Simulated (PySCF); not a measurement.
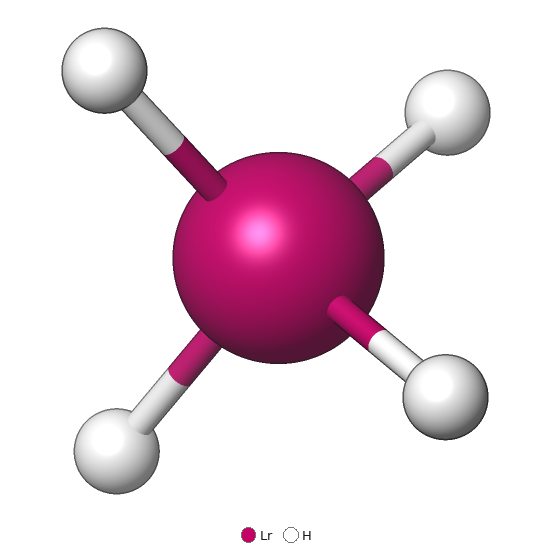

Rendered structure (ball-and-stick style).

Charge −1, singlet. The computed structure is the end point of a PBE0/RSC97/def2-TZVP with core potentials optimisation.

Describe the molecule.

Formula LrH₄⁻. The point group is Td. Coordination: 1 Lr tetrahedral.

More results for the same structure follow; atom numbers are the same in all pictures, views and colours differ.

### Geometry

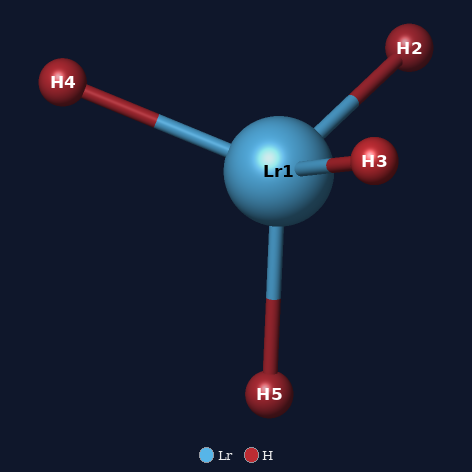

Atoms carry their numbers in the input.

List the bonds and their lengths.

```json
{"bond": "Lr1–H2", "length (Å)": "2.030"}
{"bond": "Lr1–H3", "length (Å)": "2.030"}
{"bond": "Lr1–H4", "length (Å)": "2.030"}
{"bond": "Lr1–H5", "length (Å)": "2.030"}
```

### Vibrations

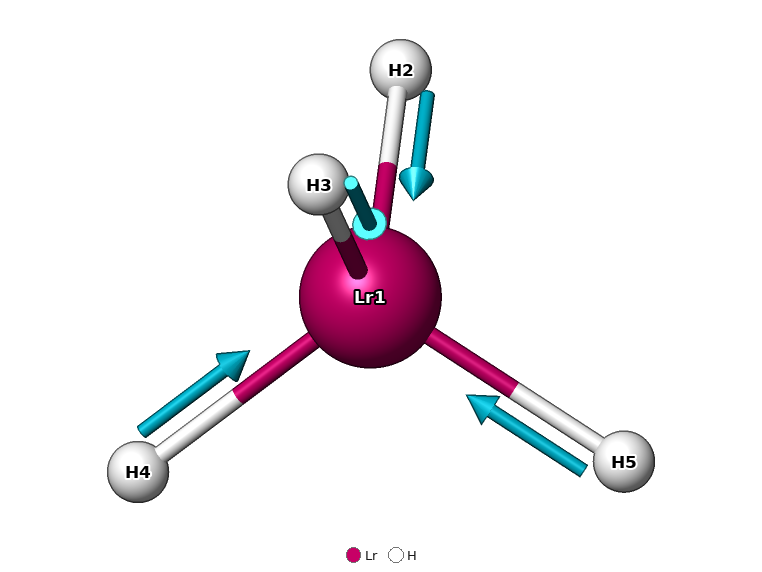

The arrows show one normal mode. Harmonic vibrations computed with RKS-based PBE0, Lr Stuttgart RSC 1997 with ECP60, H def2-TZVP; scalar-relativistic core potentials; density fitting (PySCF 2.14.0) at a stationary point of the same level.

**Describe the motion.**

Mostly in-phase stretching of 4 Lr–H bonds.

**At what wavenumber does it lie?**

1388 cm⁻¹, symmetry a1 in Td, infrared intensity 0.0 km/mol; it is mode 9 of 9 counted from the lowest.

### Charges

The questions are on atomic polar tensor charges. Method: RKS-based PBE0, Lr Stuttgart RSC 1997 with ECP60, H def2-TZVP; scalar-relativistic core potentials; density fitting (PySCF 2.14.0).

List the atomic polar tensor charges.

```json
{"atom": "Lr1", "value (e)": "1.30"}
{"atom": "H2", "value (e)": "−0.57"}
{"atom": "H3", "value (e)": "−0.57"}
{"atom": "H4", "value (e)": "−0.57"}
{"atom": "H5", "value (e)": "−0.57"}
```

### Thermal motion

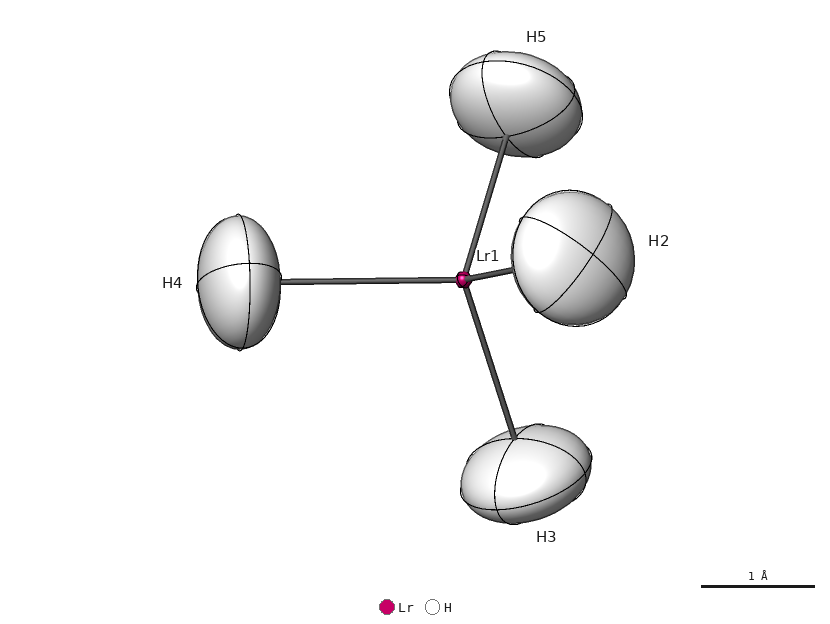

Displacement ellipsoids at the 50 % level, enlarged 2 times, from the internal vibrations of the free molecule (harmonic, no overall translation or rotation; no half-axis is drawn under 0.075 Å). Vibrations computed with RKS-based PBE0, Lr Stuttgart RSC 1997 with ECP60, H def2-TZVP; scalar-relativistic core potentials; density fitting (PySCF 2.14.0). Temperature: 600 K.

**Which atom has the largest mean-square displacement?**

H2, H3, H4, H5, with U_eq = 0.0303 Å².

**Does H4 move more along its bond or across it?**

Across it: the root-mean-square amplitude is 0.120 Å along the bond and up to 0.196 Å across, since bending and torsion are softer than stretching.

List U_eq and the three principal root-mean-square amplitudes for each kind of atom.

| atom | U_eq (Å²) | rms amplitudes (Å) |
| --- | --- | --- |
| Lr1 | < 0.00001 | 0.002, 0.002, 0.002 |
| H2, H3, H4, H5 | 0.0303 | 0.120, 0.196, 0.196 |

The search tried a few shapes and spins; others may lie lower.

The PySCF run behind this (5 atoms in its input) took 36 s of wall time on 4 threads of Intel Xeon Platinum 8259CL (Skylake/Cascade Lake). The host was shared with other jobs.
